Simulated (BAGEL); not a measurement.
# C2H3N3 (1H-1,2,4-triazole) at B3LYP/6-31G(d) (density fitting with cc-pvqz-jkfit, spherical functions)

What is the energy change on altering one bond length of C2H3N3 (1H-1,2,4-triazole) at B3LYP/6-31G* (density fitting with cc-pvqz-jkfit, spherical functions)? 

The calculation is run with BAGEL 1.2.2.

## (1) The system as given

C2H3N3 has 8 atoms, charge 0, and is taken as a singlet. As SMILES, `c1nc[nH]n1`. The coordinates come from a PBE0-D4/def2-TZVP relaxation.

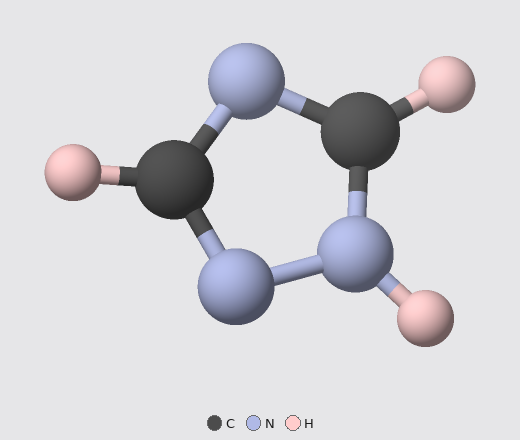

Viewed from a chosen angle; carbon dark grey, nitrogen light blue, hydrogen pink.

## (2) A single-point energy at B3LYP/6-31G(d) (density fitting with cc-pvqz-jkfit, spherical functions)

File input.json:

```json
{ "bagel" : [

{
  "title" : "molecule",
  "basis" : "6-31gs.json",
  "df_basis" : "cc-pvqz-jkfit",
  "angstrom" : "true",
  "geometry" : [
    { "atom" : "C", "xyz" : [      -0.530960,       1.103010,      -0.164660 ] },
    { "atom" : "N", "xyz" : [       0.765900,       0.955480,       0.199070 ] },
    { "atom" : "C", "xyz" : [       0.902380,      -0.348850,       0.256780 ] },
    { "atom" : "N", "xyz" : [      -0.258410,      -0.940460,      -0.057820 ] },
    { "atom" : "N", "xyz" : [      -1.193820,      -0.021370,      -0.332430 ] },
    { "atom" : "H", "xyz" : [      -1.000220,       2.063970,      -0.309960 ] },
    { "atom" : "H", "xyz" : [       1.798670,      -0.892590,       0.514800 ] },
    { "atom" : "H", "xyz" : [      -0.483540,      -1.919190,      -0.105790 ] }
  ]
},

{ "title" : "ks", "xc_func" : "b3lyp" },

{ "title" : "print", "file" : "orbitals.molden", "orbitals" : "true" }

]}
```

The basis set 6-31G* is read from a file made from the Basis Set Exchange's data (not shown).

Started as:

```bash
BAGEL_NUM_THREADS=1 BAGEL input.json > input.out
```

The program printed:

```text
* using 1 threads per process

  ===============================================================
  ===============================================================

  *** Geometry ***

  { "atom" : "C", "xyz" : [     -1.003369,      2.084387,     -0.311162 ] },
  { "atom" : "N", "xyz" : [      1.447341,      1.805596,      0.376188 ] },
  { "atom" : "C", "xyz" : [      1.705251,     -0.659231,      0.485244 ] },
  { "atom" : "N", "xyz" : [     -0.488324,     -1.777212,     -0.109264 ] },
  { "atom" : "N", "xyz" : [     -2.255993,     -0.040383,     -0.628202 ] },
  { "atom" : "H", "xyz" : [     -1.890142,      3.900338,     -0.585740 ] },
  { "atom" : "H", "xyz" : [      3.398994,     -1.686751,      0.972831 ] },
  { "atom" : "H", "xyz" : [     -0.913758,     -3.626743,     -0.199914 ] },

  Number of auxiliary basis functions:      683

  Since a DF basis is specified, we compute 2- and 3-index integrals:
    o Being stored without compression. Storage requirement is 0.032 GB

  Number of basis functions:       76
  Number of electrons      :       36

    * METHOD: MOLECULE                             0.46

  *** Kohn-Sham DFT ***

    * Removing 16514 points whose weight is below 1.00e-10
    * Grid points: 102734

  === Nuclear Repulsion ===
   166.5127592568

       - DIIS with orbital gradients will be used.

  === KS iteration (b3lyp / 6-31gs.json) ===
      0       -212.91211060          0.17184761           0.37
      1       -206.19977135          0.17890190           0.52
      2       -205.84105101          0.22932111           0.38
      3       -235.85250941          0.11002114           0.34
      4       -233.54149087          0.13432725           0.34
      5       -241.20891234          0.05086768           0.37
      6       -241.90424239          0.02959774           0.29
      7       -242.07468848          0.02227921           0.29
      8       -242.23747044          0.00390735           0.31
      9       -242.23837738          0.00355225           0.29
     10       -242.24299603          0.00025458           0.28
     11       -242.24301750          0.00006019           0.30
     12       -242.24301824          0.00003867           0.30
     13       -242.24301874          0.00001078           0.29
     14       -242.24301876          0.00000696           0.30
     15       -242.24301878          0.00000289           0.30
     16       -242.24301878          0.00000067           0.34
     17       -242.24301878          0.00000013           0.37
     18       -242.24301878          0.00000011           0.38
     19       -242.24301878          0.00000003           0.35
     20       -242.24301878          0.00000000           0.36
    * SCF iteration converged.

    * Permanent dipole moment:
           (   -0.191937,     1.117946,    -0.070370) a.u.

    * METHOD: KS                                   7.57

    * METHOD: PRINT                                0.01

  ===============================================================
```

It took 8.7 s on 1 thread of Intel Xeon 6975P-C (Granite Rapids), shared host; peak memory 0.38 GiB.

## (3) The distorted shape

File dft.json:

```json
{ "bagel" : [

{
  "title" : "molecule",
  "basis" : "6-31gs.json",
  "df_basis" : "cc-pvqz-jkfit",
  "angstrom" : true,
  "geometry" : [
    { "atom" : "C", "xyz" : [   -1.606468,    1.755474,   -0.474273 ] },
    { "atom" : "N", "xyz" : [   -0.309608,    1.607944,   -0.110543 ] },
    { "atom" : "C", "xyz" : [   -0.173128,    0.303614,   -0.052833 ] },
    { "atom" : "N", "xyz" : [   -1.333918,   -0.287996,   -0.367433 ] },
    { "atom" : "N", "xyz" : [   -2.269328,    0.631094,   -0.642043 ] },
    { "atom" : "H", "xyz" : [   -2.075728,    2.716434,   -0.619573 ] },
    { "atom" : "H", "xyz" : [    1.798670,   -0.892590,    0.514800 ] },
    { "atom" : "H", "xyz" : [   -1.559048,   -1.266726,   -0.415403 ] }
  ]
},
{
  "title" : "ks",
  "xc_func" : "b3lyp"
},
{
  "title" : "print",
  "file" : "orbitals.molden",
  "orbitals" : true
}

]}
```

The basis set 6-31G* is read from a file made from the Basis Set Exchange's data (not shown).

Started as:

```bash
BAGEL_NUM_THREADS=1 BAGEL dft.json > dft.out
```

The program printed:

```text
* using 1 threads per process

  ===============================================================
  ===============================================================

  *** Geometry ***

  { "atom" : "C", "xyz" : [     -3.035785,      3.317365,     -0.896246 ] },
  { "atom" : "N", "xyz" : [     -0.585074,      3.038574,     -0.208896 ] },
  { "atom" : "C", "xyz" : [     -0.327165,      0.573747,     -0.099840 ] },
  { "atom" : "N", "xyz" : [     -2.520740,     -0.544234,     -0.694348 ] },
  { "atom" : "N", "xyz" : [     -4.288408,      1.192595,     -1.213285 ] },
  { "atom" : "H", "xyz" : [     -3.922557,      5.133316,     -1.170823 ] },
  { "atom" : "H", "xyz" : [      3.398994,     -1.686751,      0.972831 ] },
  { "atom" : "H", "xyz" : [     -2.946174,     -2.393765,     -0.784998 ] },

  Number of auxiliary basis functions:      683

  Since a DF basis is specified, we compute 2- and 3-index integrals:
    o Being stored without compression. Storage requirement is 0.032 GB

  Number of basis functions:       76
  Number of electrons      :       36

    * METHOD: MOLECULE                             0.40

  *** Kohn-Sham DFT ***

    * Removing 15468 points whose weight is below 1.00e-10
    * Grid points: 103780

  === Nuclear Repulsion ===
   162.9753036068

       - DIIS with orbital gradients will be used.

  === KS iteration (b3lyp / 6-31gs.json) ===
      0       -213.03319633          0.17059002           0.42
      1       -201.56537246          0.16732411           0.53
      2       -209.56712307          0.21722925           0.34
      3       -236.17666968          0.10349440           0.37
      4       -232.04314566          0.14399856           0.35
      5       -239.24270514          0.08022175           0.38
      6       -240.59910593          0.05707674           0.45
      7       -240.68484018          0.04499517           0.48
      8       -241.92714679          0.01565963           0.46
      9       -242.02811421          0.00794256           0.48
     10       -242.03320779          0.00631524           0.40
     11       -242.04293711          0.00427380           0.31
     12       -242.04945991          0.00219163           0.31
     13       -242.05168214          0.00065454           0.31
     14       -242.05177583          0.00042072           0.31
     15       -242.05187589          0.00004367           0.32
     16       -242.05187551          0.00005376           0.31
     17       -242.05187699          0.00001076           0.32
     18       -242.05187700          0.00000989           0.31
     19       -242.05187704          0.00000403           0.31
     20       -242.05187704          0.00000068           0.33
     21       -242.05187704          0.00000108           0.31
     22       -242.05187704          0.00000015           0.31
     23       -242.05187704          0.00000012           0.31
     24       -242.05187704          0.00000002           0.32
     25       -242.05187704          0.00000002           0.31
     26       -242.05187704          0.00000001           0.31
     27       -242.05187704          0.00000000           0.31
    * SCF iteration converged.

    * Permanent dipole moment:
           (    0.114574,     0.872398,     0.018766) a.u.

    * METHOD: KS                                  10.53

    * METHOD: PRINT                                0.01

  ===============================================================
```

It took 11 s on 1 thread of Intel Xeon 6975P-C (Granite Rapids), shared host; peak memory 0.38 GiB.

## (4) Summary of results

Level: B3LYP/6-31G* (density fitting with cc-pvqz-jkfit, spherical functions).

| quantity | value |
| --- | --- |
| first shape: total energy | -242.24302 Eh |
| first shape: dipole moment | 2.89 D |
| first shape: HOMO energy | -7.38 eV |
| first shape: LUMO energy | 0.27 eV |
| first shape: HOMO–LUMO gap | 7.65 eV |
| distorted shape: total energy | -242.05188 Eh |
| distorted shape: dipole moment | 2.24 D |
| distorted shape: HOMO energy | -7.66 eV |
| distorted shape: LUMO energy | -4.28 eV |
| distorted shape: HOMO–LUMO gap | 3.38 eV |
| energy change with the C3–H7 bond stretched from 1.080 to 2.375 Å | 5.201 eV |

One bond (distorted shape) is far stretched, which a spin-restricted single reference describes badly; a broken-symmetry solution may lie lower. With the C3–H7 bond stretched from 1.080 to 2.375 Å the energy rises by 5.20 eV (502 kJ/mol). The first shape isn't relaxed at this level, so the change isn't measured from a minimum. A restricted reference can't describe the breaking bond well at this length.
